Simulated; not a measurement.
**Single-point calculation, with input and output: C₂H₆O₂W**

- system: C₂H₆O₂W
- method: RKS PBE1PBE/def2-TZVPP

The geometry comes from this level: PBE0-D4/def2-TZVP.

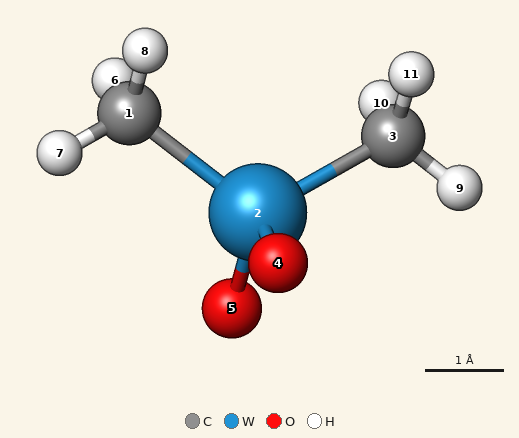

*The structure as given in the input (ball-and-stick view, seen at a tilt; atoms are numbered from 1 in the order of the input). Sticks mark near contacts.*

Input file:
```yaml
crystal:
  periodic: [false, false, false]
  atoms:
    - {symbol: C, position_ang: [-1.715176, 0.452076, 0.266411]}
    - {symbol: W, position_ang: [0.182239, 0.413058, -0.653695]}
    - {symbol: C, position_ang: [1.542089, -0.844504, 0.354934]}
    - {symbol: O, position_ang: [-0.001279, -0.155246, -2.246946]}
    - {symbol: O, position_ang: [0.812045, 1.993669, -0.662893]}
    - {symbol: H, position_ang: [-1.617423, 0.824715, 1.291804]}
    - {symbol: H, position_ang: [-2.419001, 1.097637, -0.264614]}
    - {symbol: H, position_ang: [-2.131291, -0.561175, 0.286457]}
    - {symbol: H, position_ang: [2.525303, -0.857350, -0.121659]}
    - {symbol: H, position_ang: [1.667910, -0.493861, 1.385143]}
    - {symbol: H, position_ang: [1.154574, -1.869029, 0.365057]}
basis:
  gaussian: {orbitals: def2-TZVPP}
hamiltonian: {xc: {name: PBE1PBE}, pseudopotentials: {relativity: scalar}}
output: {forces: true}
```

Run on 4 threads of Arm Neoverse V1, 23 GiB of memory available, shared host.

Launched with:
```bash
dft run in.yaml --threads 4 --pin off --events-out ev --progress --plain --max-ram 10444MiB
```

Output:
```
Error: YAML parse error: error: line 17 column 19: hamiltonian.xc: no functional is named "PBE1PBE"; the names, which are not case-sensitive, are SVWN5, SPW92, PBE, PBE0, PBEsol, revPBE, revPBE0, RPBE, rPW86-PBE, HSE06, wPBEh, LC-wPBE, HISS, HF, BLYP, B3LYP, B3LYP5, BHLYP, CAM-B3LYP, r2SCAN, r2SCANh, r2SCAN0, r2SCAN50, B97, wB97, wB97X, wB97X-V, B97M-V, wB97M-V, B2PLYP, B2GP-PLYP, PBE0-DH, PBE-QIDH
  --> <input>:17:19
   |
15 | basis:
16 |   gaussian: {orbitals: def2-TZVPP}
17 | hamiltonian: {xc: {name: PBE1PBE}, pseudopotentials: {relativity: scalar}}
   |                   ^ hamiltonian.xc: no functional is named "PBE1PBE"; the names, which are not case-sensitive, are SVWN5, SPW92, PBE, PBE0, PBEsol, revPBE, revPBE0, RPBE, rPW86-PBE, HSE06, wPBEh, LC-wPBE, HISS, HF, BLYP, B3LYP, B3LYP5, BHLYP, CAM-B3LYP, r2SCAN, r2SCANh, r2SCAN0, r2SCAN50, B97, wB97, wB97X, wB97X-V, B97M-V, wB97M-V, B2PLYP, B2GP-PLYP, PBE0-DH, PBE-QIDH
18 | output: {forces: true}
   |
```

Outcome:

```tsv
quantity	value
outcome	refused by the program
```

What went wrong:

This input holds a deliberate fault: method. The program refused the input: “YAML parse error: error: line 17 column 19: hamiltonian.xc: no functional is named "PBE1PBE" …”

The run behind this (11 atoms in its input) lasted 0.05 s of wall time on 4 threads of Arm Neoverse V1. The machine was shared with other jobs. The program was a development build.
